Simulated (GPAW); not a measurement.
# Screening of a field by 1T-SrI2 monolayer

How does 1T-SrI2 monolayer screen a perpendicular field?

Calculated with GPAW 26.7.0; GPAW, PAW setups; layer in a repeated cell with vacuum, relaxation of atoms and in-plane cell, in the first sound run; inputs show where later runs differ.

## 1. Starting point

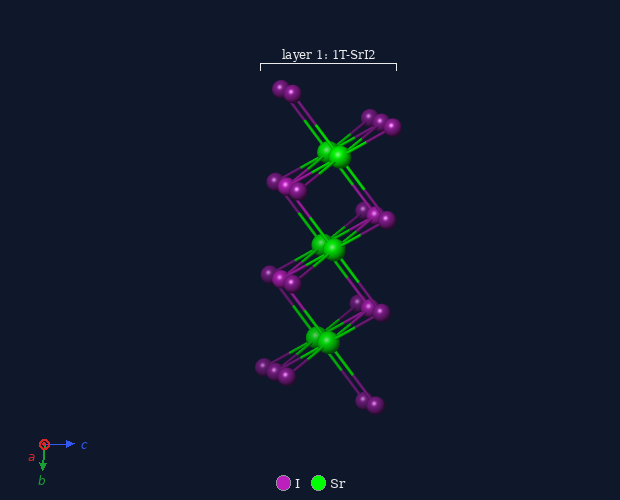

The starting structure, seen from the side, with the c axis across the page (iodine pink, strontium green). 1×2×1 cells are drawn. Some periodic images of atoms are drawn too.

The cell holds 3 atoms: 2 I and 1 Sr. Its edges and angles: a = 4.522 Å, b = 4.522 Å, c = 17.912 Å, α = 90.0°, β = 90.0°, γ = 120.0°. Vacuum lies along c.

## 2. Relaxation

Forces are removed first; all later runs use this geometry.

File run.py:

```python
import json
import numpy as np
from ase import Atoms
from ase.filters import FrechetCellFilter
from ase.optimize import BFGS
from gpaw import GPAW, PW

slab = Atoms(
    ['I', 'Sr', 'I'],
    positions=[
        [2.26118, 1.30549, 7.00000],
        [0.00000, 0.00000, 8.95618],
        [-0.00000, 2.61099, 10.91236]],
    cell=[[4.52236, 0.0, 0.0], [-2.26118, 3.91648, 0.0], [0.0, 0.0, 17.9124]],
    pbc=[True, True, True])

slab.calc = GPAW(mode=PW(600), xc='PBE', kpts={'size': (9, 9, 1), 'gamma': True},
                 occupations={'name': 'fermi-dirac', 'width': 0.05}, nbands='160%',
                 convergence={'density': 1e-05}, maxiter=200,
                 symmetry={'tolerance': 1e-3}, txt='slab.txt')
result = {}
# The in-plane cell is free; stress needs a cell that repeats along all three vectors
path = []
opt = BFGS(FrechetCellFilter(slab, mask=[1, 1, 0, 0, 0, 1]), maxstep=0.2)
opt.attach(lambda: path.append((slab.get_potential_energy(), slab.positions.tolist(), slab.get_forces().tolist())))
result['relaxed'] = bool(opt.run(fmax=0.02, steps=45))
result['path'] = path
result['cell'] = slab.cell.tolist()
print('in-plane lattice', slab.cell.cellpar().round(4)[[0, 1, 5]])
energy = slab.get_potential_energy()
fermi = slab.calc.get_fermi_level()
v = slab.calc.get_electrostatic_potential().mean((0, 1)) - fermi
n = slab.calc.get_pseudo_density().mean((0, 1))
L = slab.cell[2, 2]
z = np.arange(len(v)) * L / len(v)
low, high = slab.positions[:, 2].min(), slab.positions[:, 2].max()
below, above = np.interp([low - 4.8, high + 4.8], z, v)
slopes = [np.interp(x, z, np.gradient(v, z)) for x in (low - 4.8, high + 4.8)]
eps = np.array([[slab.calc.get_eigenvalues(k, s) for k in range(len(slab.calc.get_ibz_k_points()))]
                for s in range(slab.calc.get_number_of_spins())]) - fermi
top, bottom = eps[eps < 0].max(), eps[eps > 0].min()
dipole = slab.get_dipole_moment()[2]
print(f'energy {energy:.4f} eV, Fermi level {fermi:.4f} eV, dipole {dipole:.5f} e A')
print(f'potential 4.8 A off the faces, from the Fermi level: lower {below:.4f} eV, upper {above:.4f} eV')
print(f'slope of the potential there: lower {slopes[0]:.5f}, upper {slopes[1]:.5f} eV/A')
print(f'nearest levels on the mesh: {top:.4f} and {bottom:.4f} eV')
print('magnetic moment', round(slab.get_magnetic_moment(), 3))
result.update(energy=energy, fermi=fermi, dipole=dipole, below=below, above=above, slopes=slopes, edges=[top, bottom],
              z=z.tolist(), v=v.tolist(), n=n.tolist(), positions=slab.positions.tolist(),
              forces=slab.get_forces(apply_constraint=False).tolist(), moments=slab.get_magnetic_moments().tolist())
json.dump(result, open('result.json', 'w'))
```

Launch:

```
OMP_NUM_THREADS=1 OPENBLAS_NUM_THREADS=1 python run.py
```

Log:

```text
Step          Energy          fmax
BFGS:    0       -9.758764        0.528460
BFGS:    1       -9.766515        0.491782
BFGS:    2       -9.821379        0.244580
BFGS:    3       -9.823919        0.257789
BFGS:    4       -9.831367        0.264570
BFGS:    5       -9.841782        0.232668
BFGS:    6       -9.855070        0.145936
BFGS:    7       -9.861773        0.065128
BFGS:    8       -9.862602        0.011749
in-plane lattice [  4.8458   4.8458 120.    ]
energy -9.8626 eV, Fermi level -1.7725 eV, dipole -0.00039 e A
potential 4.8 A off the faces, from the Fermi level: lower 4.8215 eV, upper 4.8227 eV
slope of the potential there: lower -0.00038, upper -0.00016 eV/A
nearest levels on the mesh: -2.0919 and 2.3007 eV
magnetic moment 0.0
```

The job ended after 10 min (1 thread of Intel Xeon Platinum 8259CL at 2.50GHz (Skylake/Cascade Lake), shared host; peak memory 0.45 GiB).

Numbers from this step:

```yaml
dipole_along_the_normal: -3.90e-4 e·Å
levels_nearest_the_fermi_level_on_the_mesh: -2.092, 2.301 eV from the Fermi level
```

Table of electrostatic potential energy of an electron (without an applied field's), less the Fermi level, planar mean by z:

```tsv
z (Å)	electrostatic potential energy of an electron (without an applied field's), less the Fermi level, planar mean (eV)
0	4.82
1	4.82
2	4.82
3	4.82
4	4.82
5	4.75
6	3.52
7	-8.83
8	-2.05
9	-8.66
10	-2.40
11	-7.49
12	3.82
13	4.77
14	4.82
15	4.82
16	4.82
17	4.82
```

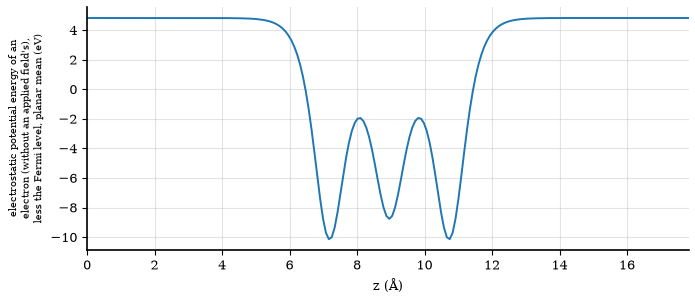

Electrostatic potential energy of an electron (without an applied field's), less the Fermi level, planar mean, plotted against z.

The pseudo valence density, planar mean oscillates, so the rows of the table below give means over windows of 1.11 Å about each position, cut where the curve ends. Its maxima inside the range that stand out by 2 % of the span (Å: e/Å³): 6.7: 0.193, 7.7: 0.218, 8.9: 0.386, 10.2: 0.218, 11.3: 0.193. Its minima: 7.2: 0.0980, 8.0: 0.192, 9.9: 0.192, 10.7: 0.0980.

The pseudo valence density, planar mean by z; means over each step:

```tsv
z (Å)	pseudo valence density, planar mean (e/Å³)
2.77	6.9e-6
3.88	1.8e-4
4.99	0.00514
6.10	0.0896
7.21	0.160
8.32	0.250
9.43	0.275
10.54	0.163
11.65	0.112
12.76	0.00803
13.87	2.9e-4
14.98	1.1e-5
```

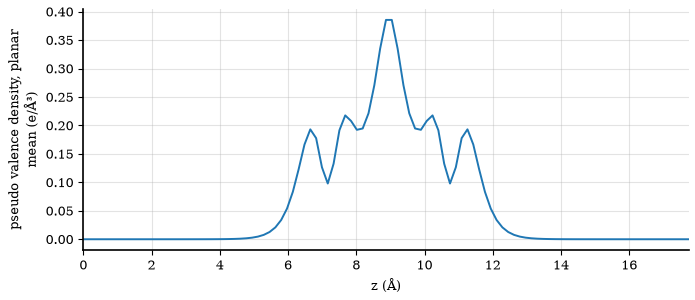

Pseudo valence density, planar mean, plotted against z.

The relaxation lowered the energy of the cell by 0.104 eV (energies extrapolated to zero smearing; the optimiser's log prints free energies). The largest force left on a free atom is 5.5e-4 eV/Å.

## 3. The slab's potential

With the geometry fixed, the planar mean of the potential gives the vacuum level on each side.

This step: GPAW, PAW setups; slab in vacuum (GPAW 26.7.0).

The cell differs from the one that the last finished run ended in (c 17.912 → 17.579 Å).

Edit run.py of step 2 so:

```diff
@@ -3,4 +3,2 @@
 from ase import Atoms
-from ase.filters import FrechetCellFilter
-from ase.optimize import BFGS
 from gpaw import GPAW, PW
@@ -10,21 +8,14 @@
     positions=[
-        [2.26118, 1.30549, 7.00000],
-        [0.00000, 0.00000, 8.95618],
-        [-0.00000, 2.61099, 10.91236]],
-    cell=[[4.52236, 0.0, 0.0], [-2.26118, 3.91648, 0.0], [0.0, 0.0, 17.9124]],
-    pbc=[True, True, True])
+        [2.42292, 1.39887, 7.00000],
+        [0.00000, 0.00000, 8.78937],
+        [0.00000, 2.79775, 10.57873]],
+    cell=[[4.84584, -0.0, 0.0], [-2.42292, 4.19663, 0.0], [0.0, 0.0, 17.5787]],
+    pbc=[True, True, False])
 
-slab.calc = GPAW(mode=PW(600), xc='PBE', kpts={'size': (9, 9, 1), 'gamma': True},
+slab.calc = GPAW(mode=PW(400), xc='PBE', kpts={'size': (9, 9, 1), 'gamma': True},
                  occupations={'name': 'fermi-dirac', 'width': 0.05}, nbands='160%',
                  convergence={'density': 1e-05}, maxiter=200,
+                 poissonsolver={'dipolelayer': 'xy'},
                  symmetry={'tolerance': 1e-3}, txt='slab.txt')
 result = {}
-# The in-plane cell is free; stress needs a cell that repeats along all three vectors
-path = []
-opt = BFGS(FrechetCellFilter(slab, mask=[1, 1, 0, 0, 0, 1]), maxstep=0.2)
-opt.attach(lambda: path.append((slab.get_potential_energy(), slab.positions.tolist(), slab.get_forces().tolist())))
-result['relaxed'] = bool(opt.run(fmax=0.02, steps=45))
-result['path'] = path
-result['cell'] = slab.cell.tolist()
-print('in-plane lattice', slab.cell.cellpar().round(4)[[0, 1, 5]])
 energy = slab.get_potential_energy()
```

Log:

```text
energy -9.8444 eV, Fermi level -1.3763 eV, dipole 0.00061 e A
potential 4.8 A off the faces, from the Fermi level: lower 4.4857 eV, upper 4.4817 eV
slope of the potential there: lower -0.00010, upper 0.00010 eV/A
nearest levels on the mesh: -2.4302 and 1.9618 eV
magnetic moment 0.0
```

It took 45 s on 1 thread; peak memory 0.24 GiB.

Numbers from this step:

```yaml
dipole_along_the_normal: 6.06e-4 e·Å
levels_nearest_the_fermi_level_on_the_mesh: -2.430, 1.962 eV from the Fermi level
upper_work_function: 4.482 eV
lower_work_function: 4.486 eV
upper_ionisation_energy: 6.912 eV
```

Electrostatic potential energy of an electron (without an applied field's), less the Fermi level, planar mean against z:

```tsv
z (Å)	electrostatic potential energy of an electron (without an applied field's), less the Fermi level, planar mean (eV)
0	4.48
1	4.49
2	4.49
3	4.49
4	4.48
5	4.38
6	2.38
7	-10.4
8	-2.45
9	-7.96
10	-4.16
11	-4.76
12	3.86
13	4.45
14	4.48
15	4.48
16	4.48
17	4.48
```

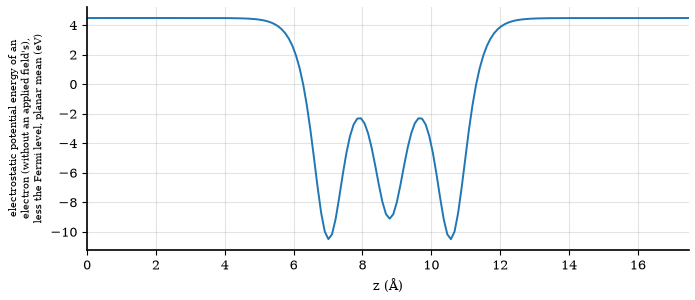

Electrostatic potential energy of an electron (without an applied field's), less the Fermi level, planar mean against z.

The pseudo valence density, planar mean oscillates, so the rows of the table below give means over windows of 1.15 Å about each position, cut where the curve ends. Its maxima inside the range that stand out by 2 % of the span (Å: e/Å³): 6.5: 0.193, 7.5: 0.218, 8.8: 0.393, 10.0: 0.218, 11.1: 0.193. Its minima: 6.9: 0.106, 8.0: 0.191, 9.6: 0.191, 10.7: 0.106.

The pseudo valence density, planar mean by z; means over each step:

```tsv
z (Å)	pseudo valence density, planar mean (e/Å³)
2.88	1.6e-5
4.02	4.8e-4
5.17	0.0147
6.33	0.133
7.47	0.176
8.62	0.311
9.77	0.207
10.92	0.148
12.07	0.0348
13.22	0.00133
14.37	4.1e-5
15.52	1.4e-6
```

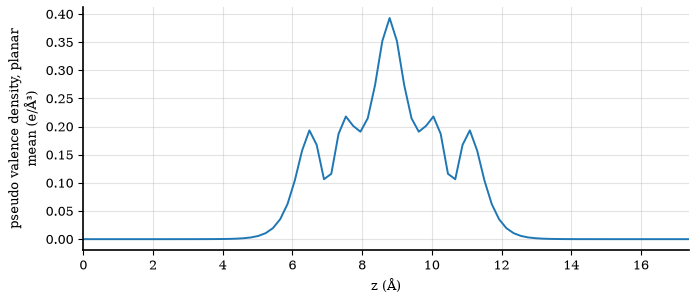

Pseudo valence density, planar mean, plotted against z.

The layer is gapped, so the Fermi level lies somewhere inside the gap, set by smearing and numerics, and these work functions are no property of the material; the band edges below the vacuum level are. The potential is flat to 1.0e-4 eV/Å where it is read, so the vacuum is wide enough.

## 4. In a field

A uniform field along the normal polarises the slab; the atoms stay fixed, so this is the electronic response alone.

Edit run.py of step 3 so:

```diff
@@ -4,2 +4,3 @@
 from gpaw import GPAW, PW
+from gpaw.external import ConstantElectricField
 
@@ -18,2 +19,3 @@
                  poissonsolver={'dipolelayer': 'xy'},
+                 external=ConstantElectricField(-0.2, [0, 0, 1]),
                  symmetry={'tolerance': 1e-3}, txt='slab.txt')
```

Log:

```text
energy -9.8554 eV, Fermi level -1.7309 eV, dipole -0.11066 e A
potential 4.8 A off the faces, from the Fermi level: lower 4.3468 eV, upper 5.3317 eV
slope of the potential there: lower -0.00006, upper 0.00016 eV/A
nearest levels on the mesh: -2.0681 and 2.3132 eV
magnetic moment 0.0
```

Wall time 1.9 min (1 thread); peak memory 0.34 GiB.

This step gave:

```
dipole along the normal                                         : -0.1107 e·Å
levels nearest the Fermi level on the mesh                      : -2.068, 2.313 eV from the Fermi level
potential below the slab, the applied field's own ramp left out : 4.347 eV from the Fermi level
potential above the slab, the applied field's own ramp left out : 5.332 eV from the Fermi level
```

The electrostatic potential energy of an electron (without an applied field's), less the Fermi level, planar mean by z:

```tsv
z (Å)	electrostatic potential energy of an electron (without an applied field's), less the Fermi level, planar mean (eV)
0	4.84
2	4.35
4	4.34
6	2.31
8	-2.21
10	-3.62
12	4.68
14	5.33
16	5.33
```

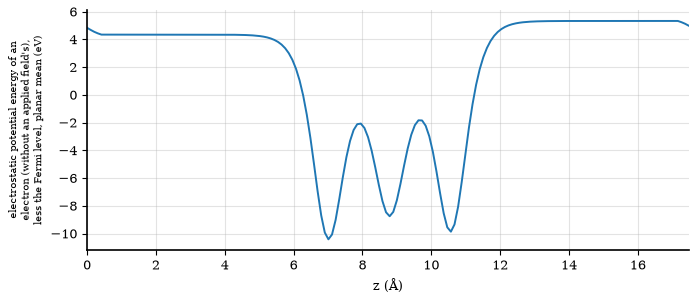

Electrostatic potential energy of an electron (without an applied field's), less the Fermi level, planar mean against z.

Force by atom:

```tsv
atom	x (eV/Å)	y (eV/Å)	z (eV/Å)	size
I1	0.000	0.000	0.050	0.050
Sr2	0.000	0.000	-0.103	0.103
I3	0.000	0.000	0.053	0.053
```

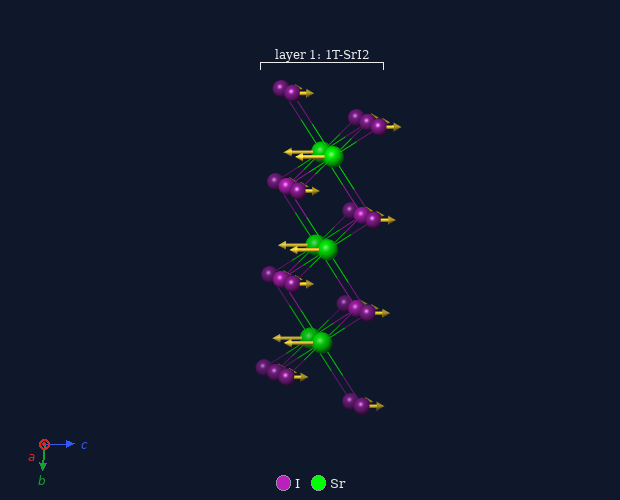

Force as arrows, the longest 0.103 eV/Å. 1×2×1 cells are drawn. Some periodic images of atoms are drawn too.

The dipole is now -0.111 e Å, against 6.1e-4 in the run without a field.

## 5. In a field

Edit run.py of step 4 so:

```diff
@@ -19,3 +19,3 @@
                  poissonsolver={'dipolelayer': 'xy'},
-                 external=ConstantElectricField(-0.2, [0, 0, 1]),
+                 external=ConstantElectricField(-0.1, [0, 0, 1]),
                  symmetry={'tolerance': 1e-3}, txt='slab.txt')
```

Log:

```text
energy -9.8471 eV, Fermi level -1.7446 eV, dipole -0.05531 e A
potential 4.8 A off the faces, from the Fermi level: lower 4.6061 eV, upper 5.0984 eV
slope of the potential there: lower -0.00008, upper 0.00013 eV/A
nearest levels on the mesh: -2.0600 and 2.3293 eV
magnetic moment 0.0
```

The job ended after 1.7 min (1 thread; peak memory 0.34 GiB).

This step gave:

```yaml
dipole_along_the_normal: -0.05531 e·Å
levels_nearest_the_fermi_level_on_the_mesh: -2.060, 2.329 eV from the Fermi level
potential_below_the_slab_the_applied_field_s_own_ramp_left_out: 4.606 eV from the Fermi level
potential_above_the_slab_the_applied_field_s_own_ramp_left_out: 5.098 eV from the Fermi level
```

Electrostatic potential energy of an electron (without an applied field's), less the Fermi level, planar mean against z:

```tsv
z (Å)	electrostatic potential energy of an electron (without an applied field's), less the Fermi level, planar mean (eV)
0	4.85
1	4.61
2	4.61
3	4.61
4	4.60
5	4.50
6	2.54
7	-10.2
8	-2.14
9	-7.58
10	-3.70
11	-4.21
12	4.46
13	5.06
14	5.10
15	5.10
16	5.10
17	5.10
```

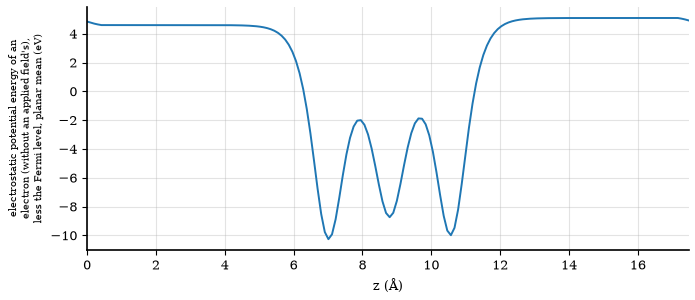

Electrostatic potential energy of an electron (without an applied field's), less the Fermi level, planar mean, plotted against z.

Force by atom:

```tsv
atom	x (eV/Å)	y (eV/Å)	z (eV/Å)	size
I1	0.0000	0.0000	0.0258	0.0258
Sr2	0.0000	0.0000	-0.0513	0.0513
I3	0.0000	0.0000	0.0256	0.0256
```

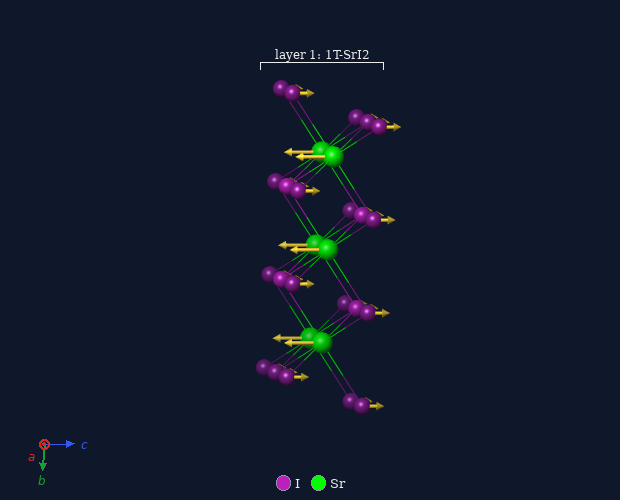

Force as arrows, the longest 0.0513 eV/Å. 1×2×1 cells are drawn. Some periodic images of atoms are drawn too.

The dipole is now -0.0553 e Å, against 6.1e-4 in the run without a field.

## 6. In a field

Edit run.py of step 5 so:

```diff
@@ -19,3 +19,3 @@
                  poissonsolver={'dipolelayer': 'xy'},
-                 external=ConstantElectricField(-0.1, [0, 0, 1]),
+                 external=ConstantElectricField(-0.05, [0, 0, 1]),
                  symmetry={'tolerance': 1e-3}, txt='slab.txt')
```

Log:

```text
energy -9.8451 eV, Fermi level -1.7504 eV, dipole -0.02766 e A
potential 4.8 A off the faces, from the Fermi level: lower 4.7347 eV, upper 4.9809 eV
slope of the potential there: lower -0.00009, upper 0.00011 eV/A
nearest levels on the mesh: -2.0556 and 2.3357 eV
magnetic moment 0.0
```

Elapsed: 2 min, on 1 thread; peak memory 0.34 GiB.

The electrostatic potential energy of an electron (without an applied field's), less the Fermi level, planar mean by z:

```tsv
z (Å)	electrostatic potential energy of an electron (without an applied field's), less the Fermi level, planar mean (eV)
0	4.86
1	4.73
2	4.73
3	4.73
4	4.73
5	4.63
6	2.65
7	-10.1
8	-2.11
9	-7.58
10	-3.74
11	-4.29
12	4.35
13	4.95
14	4.98
15	4.98
16	4.98
17	4.98
```

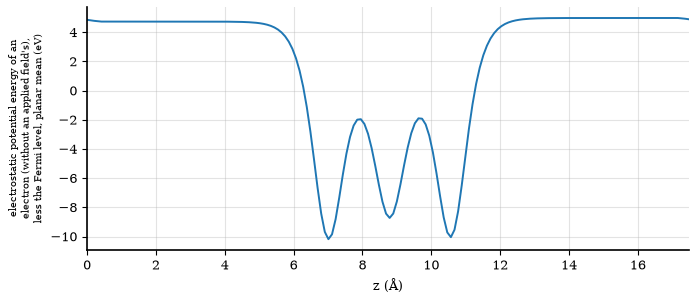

Electrostatic potential energy of an electron (without an applied field's), less the Fermi level, planar mean against z.

## 7. Field on

Edit run.py of step 6 so:

```diff
@@ -19,3 +19,3 @@
                  poissonsolver={'dipolelayer': 'xy'},
-                 external=ConstantElectricField(-0.05, [0, 0, 1]),
+                 external=ConstantElectricField(0.05, [0, 0, 1]),
                  symmetry={'tolerance': 1e-3}, txt='slab.txt')
```

Log:

```text
energy -9.8451 eV, Fermi level -1.7503 eV, dipole 0.02767 e A
potential 4.8 A off the faces, from the Fermi level: lower 4.9809 eV, upper 4.7346 eV
slope of the potential there: lower -0.00011, upper 0.00009 eV/A
nearest levels on the mesh: -2.0557 and 2.3356 eV
magnetic moment 0.0
```

It took 1.9 min on 1 thread; peak memory 0.34 GiB.

## 8. In a field

Edit run.py of step 7 so:

```diff
@@ -19,3 +19,3 @@
                  poissonsolver={'dipolelayer': 'xy'},
-                 external=ConstantElectricField(0.05, [0, 0, 1]),
+                 external=ConstantElectricField(0.1, [0, 0, 1]),
                  symmetry={'tolerance': 1e-3}, txt='slab.txt')
```

Log:

```text
energy -9.8471 eV, Fermi level -1.7444 eV, dipole 0.05532 e A
potential 4.8 A off the faces, from the Fermi level: lower 5.0982 eV, upper 4.6058 eV
slope of the potential there: lower -0.00013, upper 0.00008 eV/A
nearest levels on the mesh: -2.0602 and 2.3291 eV
magnetic moment 0.0
```

It took 1.9 min on 1 thread; peak memory 0.34 GiB.

Table of electrostatic potential energy of an electron (without an applied field's), less the Fermi level, planar mean by z:

```tsv
z (Å)	electrostatic potential energy of an electron (without an applied field's), less the Fermi level, planar mean (eV)
0	4.85
1	5.10
2	5.10
3	5.10
4	5.09
5	4.98
6	2.96
7	-9.93
8	-2.03
9	-7.61
10	-3.88
11	-4.56
12	4.00
13	4.58
14	4.60
15	4.61
16	4.61
17	4.61
```

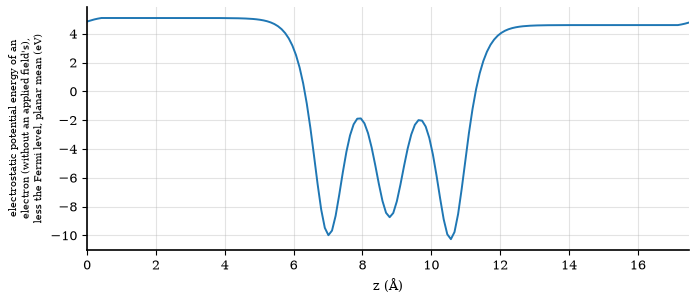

Electrostatic potential energy of an electron (without an applied field's), less the Fermi level, planar mean against z.

The dipole is now 0.0553 e Å, against 6.1e-4 in the run without a field.

[end of part 1 of 2]

[Logs are printed without paths, hosts, clocks, repeated set-up lines and the standing remarks that a program may print on its own settings, such as how far it seeks lower states.]

[Hosts, paths, dates, database ids (printed as entryN), source tags and the programs' standing remarks are cut or masked in the printed files.]
